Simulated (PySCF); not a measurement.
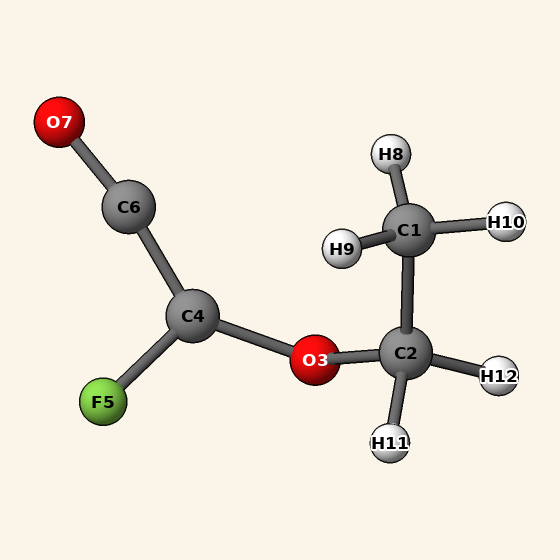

The questions are on isotropic NMR shieldings of the H atoms. Geometry: a frame of a GFN2-xTB molecular-dynamics simulation, not a minimum. Level of theory: GIAO PBE0/pcSseg-1 NMR shielding, non-relativistic, gas phase (PySCF 2.14.0).

List the isotropic NMR shieldings of the H atoms.

| atom | σ (ppm) |
| --- | --- |
| H8 | 30.62 |
| H9 | 30.56 |
| H10 | 29.65 |
| H11 | 26.68 |
| H12 | 26.07 |

Cost: the PBE0/pcSseg-1 NMR shielding run behind this (12 atoms in its input) took 28 s of wall time on one thread (processor not recorded).
